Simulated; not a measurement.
A series of calculations on Rb16N

### Relaxation

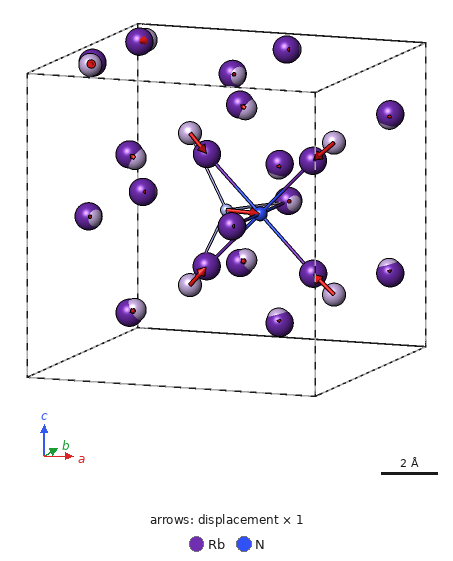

A relaxation of a defect cell of composition Rb16N. The starting structure is drawn faded, the final one solid; red arrows show the displacements, at their true length.

Style: ball-and-stick. Shown: the cell of the calculation, reduced to other axes (origin shifted), slightly off an axis. Lengths and directions refer to the drawn axes.

It is an interstitial N in bcc Rb. The run was meant to prepare an end point of a later path (interstitial hop) calculation, from a guessed geometry; whether the relaxed structure still is that end point isn't judged here.

These are results of an electronic-structure code, DFT PBE, scalar-relativistic, plane waves, PAW, not measurements. Set-up: plane-wave cutoff 420 eV; k-point mesh 2 × 2 × 2; occupations fermi dirac; smearing width 0.1 eV; no spin polarisation; atoms relaxed in a fixed cell; force threshold 0.03 eV/Å; at most 60 steps.

What did the optimiser do to the structure, and how much energy did it gain?

Answer. The energy falls by 1.162 eV per cell of the calculation in 12 accepted moves (13 points after the start). Largest force component: 0.55 eV/Å at the start, 0.016 eV/Å at the end. 1 step only repeated the SCF at the same geometry. The N atom moves most: 1.32 Å along +a. By element the largest moves are N 1.32 Å, Rb 1.09 Å. The cell stays as it was. Among the contacts that change: N–Rb 5.058 → 2.922 Å, N–Rb 5.000 → 2.916 Å, N–Rb 3.136 → 2.857 Å, N–Rb 3.177 → 2.926 Å. New near contacts form, among them: N–Rb (5.00 → 2.92 Å), N–Rb (5.06 → 2.92 Å). Bond angles that change, for instance: Rb–N–Rb 127.2° → 179.6°, Rb–N–Rb 126.5° → 89.8°, Rb–N–Rb 102.9° → 89.8°.

Limits of the set-up: the cell has an odd number of electrons but was run without spin polarisation.

### Relaxation

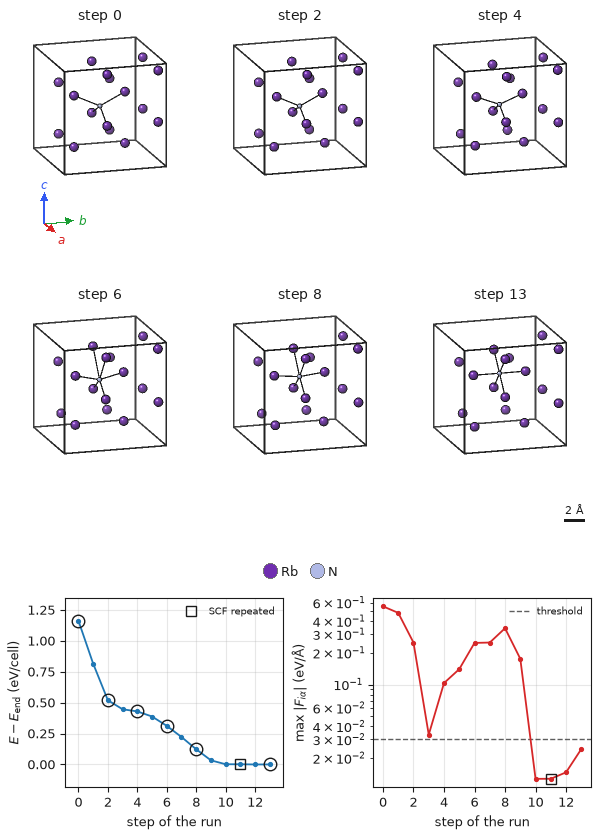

Frames of a relaxation of a defect cell of composition Rb16N, marked on the history of the run. Style: ball-and-stick. Shown: the cell of the calculation (origin shifted), slightly off an axis.

It is an interstitial N in bcc Rb. The run was meant to prepare an end point of a later path (interstitial hop) calculation, from a guessed geometry; whether the relaxed structure still is that end point isn't judged here.

Method: DFT PBE, scalar-relativistic, plane waves, PAW.

Input
```yaml
crystal:
  lattice:
    - [11.18, 0.0, 0.0]
    - [0.0, 11.18, 0.0]
    - [0.0, 0.0, 11.18]
  atoms:
    - { symbol: Rb, position: [0.0, 0.0, 0.0] }
    - { symbol: Rb, position: [0.5, 0.0, 0.0] }
    - { symbol: Rb, position: [0.0, 0.5, 0.0] }
    - { symbol: Rb, position: [0.0, 0.0, 0.5] }
    - { symbol: Rb, position: [0.25, 0.25, 0.25] }
    - { symbol: Rb, position: [0.5, 0.5, 0.0] }
    - { symbol: Rb, position: [0.5, 0.0, 0.5] }
    - { symbol: Rb, position: [0.75, 0.25, 0.25] }
    - { symbol: Rb, position: [0.0, 0.5, 0.5] }
    - { symbol: Rb, position: [0.25, 0.75, 0.25] }
    - { symbol: Rb, position: [0.25, 0.25, 0.75] }
    - { symbol: Rb, position: [0.5, 0.5, 0.5] }
    - { symbol: Rb, position: [0.75, 0.75, 0.25] }
    - { symbol: Rb, position: [0.75, 0.25, 0.75] }
    - { symbol: Rb, position: [0.25, 0.75, 0.75] }
    - { symbol: Rb, position: [0.75, 0.75, 0.75] }
    - { symbol: "N", position: [-0.00476705, 0.75631053, 0.87866794] }
basis:
  ecutwfc: 420.0
kpoints:
  mp_grid: { grid: [2, 2, 2] }
hamiltonian:
  xc: pbe
scf:
  occupations: { method: fermi_dirac, width: 0.1 }
  lower_state_search: "off"
relax:
  f_tol: 0.03
  max_steps: 60
  adjacent_minimum: "off"
output:
  write_density: true
  write_potential: true
  elf: true
  volumetric_format: npy
```

Launched with:
```bash
dft run input.yaml --threads 4 --pin off --max-ram 10240MiB --backend cpu --events-out ev --progress --plain --runs-dir out
```

Q: Describe the path.

A: The atom that moves furthest is N17 (1.29 Å along +c). Largest moves by element: N 1.29 Å, Rb 1.11 Å. The lattice vectors keep their values. Near-neighbour distances that change, for instance: Rb10–N17 5.035 → 2.901 Å, Rb13–N17 4.976 → 2.902 Å, Rb3–N17 3.171 → 2.857 Å, Rb15–N17 3.192 → 2.923 Å. New near contacts form, among them: Rb10–N17 (5.04 → 2.90 Å), Rb13–N17 (4.98 → 2.90 Å). Bond angles that change, for instance: Rb1–N17–Rb3 128.2° → 179.8°, Rb15–N17–Rb16 125.5° → 90.1°, Rb1–N17–Rb16 104.1° → 90.0°. Over 12 accepted moves (13 points after the start) the energy falls by 1.163 eV per cell of the calculation. Largest force component: 0.55 eV/Å at the start, 0.024 eV/Å at the end. 1 step only repeated the SCF at the same geometry. Cost: 2.1 min on 4 threads of Intel(R) Xeon(R) Platinum 8488C (Sapphire Rapids), with other jobs on the host, peak memory 3 GiB. From step 0 to 2: Rb atoms move most (0.35 Å), energy −0.643 eV per cell of the calculation. From step 2 to 4: Rb10 moves most (0.35 Å), energy −90.5 meV per cell of the calculation. From step 4 to 6: N17 moves most (0.40 Å), energy −0.117 eV per cell of the calculation. From step 6 to 8: N17 moves most (0.33 Å), energy −0.190 eV per cell of the calculation. From step 8 to 13: N17 moves most (0.36 Å), energy −0.123 eV per cell of the calculation.

```
step  E − E(0), meV/atom  largest force component, eV/Å                         note
   0                0.00                         0.5541                             
   1              -20.44                         0.4801                             
   2              -37.85                         0.2506                             
   3              -42.16                         0.0334                             
   4              -43.17                         0.1032                             
   5              -45.60                         0.1400                             
   6              -50.05                         0.2486                             
   7              -55.35                         0.2507                             
   8              -61.20                         0.3429                             
   9              -66.46                         0.1757                             
  10              -68.32                         0.0127                             
  11              -68.32                         0.0127  same geometry, SCF repeated
  12              -68.42                         0.0146                             
  13              -68.41                         0.0244
```

Limits of the set-up: the cell has an odd number of electrons but was run without spin polarisation.

### Path

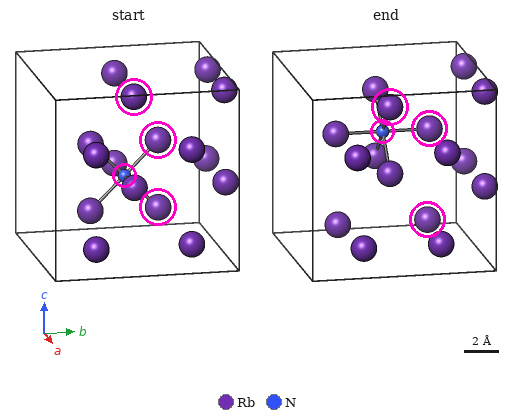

The two relaxed end points of a path for Rb with an interstitial N (17 atoms in the cell). The picture is a ball-and-stick view of the simulation cell (origin moved), seen slightly off an axis. The atoms that move most are ringed. Bonds to atoms that aren't drawn are left out.

These are results of DFT PBE, scalar-relativistic, plane waves, PAW, not measurements.

Input file:
```yaml
crystal:
  lattice:
    - [11.18, 0.0, 0.0]
    - [0.0, 11.18, 0.0]
    - [0.0, 0.0, 11.18]
  atoms:
    - { symbol: Rb, position: [-0.00014706, -0.07334016, -0.06418317] }
    - { symbol: Rb, position: [0.49991914, 0.00332028, 0.01192227] }
    - { symbol: Rb, position: [-0.00013807, 0.55885019, -0.0652294] }
    - { symbol: Rb, position: [-0.00014851, -0.07233213, 0.5643491] }
    - { symbol: Rb, position: [0.21174698, 0.24276959, 0.25020866] }
    - { symbol: Rb, position: [0.49989919, 0.48213887, 0.01085236] }
    - { symbol: Rb, position: [0.49991853, 0.00324329, 0.4886992] }
    - { symbol: Rb, position: [0.78805409, 0.24277227, 0.2502086] }
    - { symbol: Rb, position: [-0.00014016, 0.5579377, 0.56566448] }
    - { symbol: Rb, position: [0.24434064, 0.74211945, 0.25030983] }
    - { symbol: Rb, position: [0.24514859, 0.2421574, 0.75023689] }
    - { symbol: Rb, position: [0.49989864, 0.48218443, 0.48973524] }
    - { symbol: Rb, position: [0.75546668, 0.7420973, 0.25030921] }
    - { symbol: Rb, position: [0.7546839, 0.24219824, 0.75023669] }
    - { symbol: Rb, position: [0.25553168, 0.74315357, 0.75065491] }
    - { symbol: Rb, position: [0.74445363, 0.74316225, 0.75065208] }
    - { symbol: "N", position: [-5.278e-05, 0.74366457, 0.75000594] }
basis:
  ecutwfc: 420.0
kpoints:
  mp_grid: { grid: [2, 2, 2] }
hamiltonian:
  xc: pbe
scf:
  occupations: { method: fermi_dirac, width: 0.1 }
  lower_state_search: "off"
neb:
  images: 5
  f_tol: 0.05
  initial_path: linear
  max_iterations: 53
  final_atoms:
    - { symbol: Rb, position: [-0.00027133, 0.00566868, -0.00609727] }
    - { symbol: Rb, position: [0.49972656, -0.0046162, -0.0063852] }
    - { symbol: Rb, position: [-0.00026332, 0.49468328, -0.0061242] }
    - { symbol: Rb, position: [-0.00029298, -0.0052394, 0.49226127] }
    - { symbol: Rb, position: [0.26129406, 0.25030583, 0.25462299] }
    - { symbol: Rb, position: [0.49971388, 0.50536976, -0.00613833] }
    - { symbol: Rb, position: [0.49972522, -0.03894739, 0.49208742] }
    - { symbol: Rb, position: [0.73816084, 0.25031842, 0.25461445] }
    - { symbol: Rb, position: [-0.00027639, 0.50607079, 0.4921325] }
    - { symbol: Rb, position: [0.18349931, 0.75051139, 0.17677049] }
    - { symbol: Rb, position: [0.26127496, 0.25049316, 0.73061719] }
    - { symbol: Rb, position: [0.4997159, 0.53970877, 0.49186295] }
    - { symbol: Rb, position: [0.81603217, 0.75052611, 0.17683769] }
    - { symbol: Rb, position: [0.73816322, 0.25049354, 0.73060253] }
    - { symbol: Rb, position: [0.18481871, 0.75034886, 0.80874806] }
    - { symbol: Rb, position: [0.81443428, 0.75035242, 0.80875323] }
    - { symbol: "N", position: [-0.00022214, 0.7502625, 0.99350218] }
  order_check: true
```

Command:
```bash
dft run input.yaml --threads 4 --pin off --max-ram 10240MiB --backend cpu --events-out ev --progress --plain --runs-dir out
```

> What barrier does the band find between them, and by what path?

The two ends have nearly the same energy, and the highest point, image 3, lies 0.44 eV above the start. The N atom travels furthest, 2.72 Å from end to end, along +c, on a straight line. At the highest image its nearest neighbour (Rb) is 2.72 Å away, against 2.86 Å at the start, and the surrounding atoms stand up to 0.15 Å off the mean of their end positions. The band converged in 5 iterations, with a climbing image at the top.

Energies of the converged images:

```
image  path (Å)  E (eV)
    0      0.00   0.000
    1      0.76   0.101
    2      1.52   0.354
    3      2.28   0.444
    4      3.05   0.351
    5      3.81   0.095
    6      4.58   0.001
```

The geometry at the top of the path:

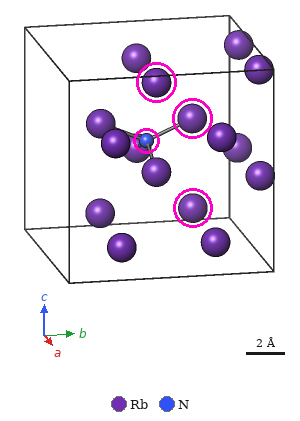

Limits of the set-up: the cell has an odd number of electrons but was run without spin polarisation.

Cost: 7.2 min on 4 threads of Intel(R) Xeon(R) Platinum 8488C (Sapphire Rapids) (shared host), peak memory 5.7 GiB.
